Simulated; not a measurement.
# Distances in amorphous silicon

Amorphous silicon at 2.29 g/cm³. 81 atoms were held at 2500 K as a melt, then quenched to 700 K at 5 K/ps, with the modified Tersoff potential of Kumagai and co-workers (2007), then annealed at 800 K for 50 ps. After that the atoms were relaxed with PBE in the fixed cell. The density is an input, not a result. g(r) compares the number of pairs at each distance with that of a uniform spread of atoms; distances are smeared by 0.07 Å.

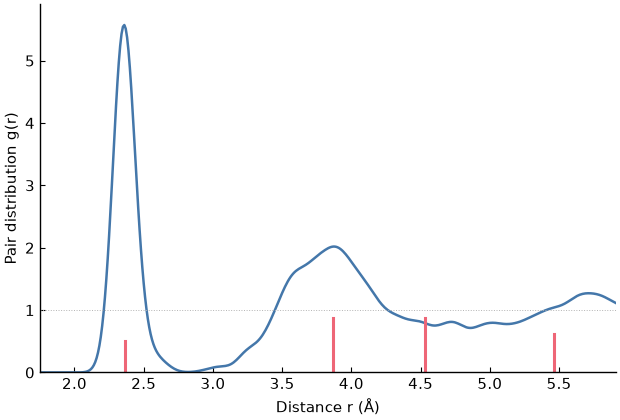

The Si–Si bonds average 2.38 Å, with a spread of 0.06 Å. Any cutoff between 2.66 and 2.96 Å counts the same neighbours: 4.02 for each Si atom on average. Bars mark the neighbour shells that the diamond structure has at this density, taller where they hold more atoms. The second peak, at 3.9 Å, stands near the second shell but is broad; the third shell, at 4.5 Å, has no peak of its own. The curves end at 5.9 Å, half the width of the periodic box.

Unless a measurement is named, the values are calculated.

The run (relaxation of atoms, PBE, Si, 81 atoms, k-mesh 1×1×1, cutoff 420 eV) took 53 s on 4 threads of Intel Xeon 6975P-C (Granite Rapids), shared host.
